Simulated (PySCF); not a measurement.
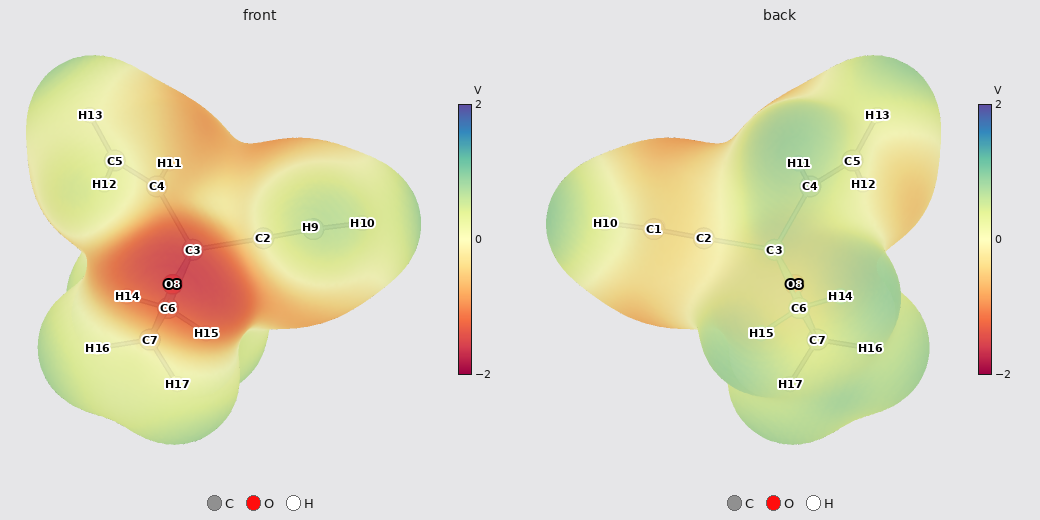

C7H9O (doublet). The electrostatic potential painted on the density surface at 0.002 e/bohr³, seen from the front and from behind; red is negative and blue positive.

Geometry: GFN2-xTB.

Theory: UKS B3LYP, pcH-1 on C H O, non-relativistic, mean-field spin-orbit, GIAO in PySCF.

```json
{"atom": "C", "x (Å)": "2.3408", "y (Å)": "-1.2695", "z (Å)": "0.2195"}
{"atom": "C", "x (Å)": "1.2957", "y (Å)": "-0.8441", "z (Å)": "-0.4116"}
{"atom": "C", "x (Å)": "0.0712", "y (Å)": "-0.0806", "z (Å)": "-0.2025"}
{"atom": "C", "x (Å)": "0.2712", "y (Å)": "1.3330", "z (Å)": "-0.6679"}
{"atom": "C", "x (Å)": "0.1243", "y (Å)": "2.3892", "z (Å)": "0.1074"}
{"atom": "C", "x (Å)": "-1.2255", "y (Å)": "-0.7521", "z (Å)": "-0.7314"}
{"atom": "C", "x (Å)": "-1.6287", "y (Å)": "-0.8283", "z (Å)": "0.7396"}
{"atom": "O", "x (Å)": "-0.4269", "y (Å)": "-0.1925", "z (Å)": "1.1616"}
{"atom": "H", "x (Å)": "2.5392", "y (Å)": "-1.0532", "z (Å)": "1.2700"}
{"atom": "H", "x (Å)": "3.0953", "y (Å)": "-1.8728", "z (Å)": "-0.2639"}
{"atom": "H", "x (Å)": "0.5485", "y (Å)": "1.4123", "z (Å)": "-1.7103"}
{"atom": "H", "x (Å)": "-0.1469", "y (Å)": "2.2773", "z (Å)": "1.1435"}
{"atom": "H", "x (Å)": "0.2725", "y (Å)": "3.3897", "z (Å)": "-0.2609"}
{"atom": "H", "x (Å)": "-1.8431", "y (Å)": "-0.1043", "z (Å)": "-1.3481"}
{"atom": "H", "x (Å)": "-1.0706", "y (Å)": "-1.7081", "z (Å)": "-1.2238"}
{"atom": "H", "x (Å)": "-2.5108", "y (Å)": "-0.2448", "z (Å)": "1.0194"}
{"atom": "H", "x (Å)": "-1.7134", "y (Å)": "-1.8393", "z (Å)": "1.1493"}
```

Describe the electrostatic potential map.

The most negative region (about −1.6 V) lies over O8, the most positive (about +0.8 V) over H10, H11, H14 and H15. O8 is a likely acceptor of a hydrogen bond.

The PySCF run behind this (17 atoms in its input) took 78 s on one thread of Arm Neoverse V2, with a peak memory of 0.97 GiB. The host was shared with other jobs.
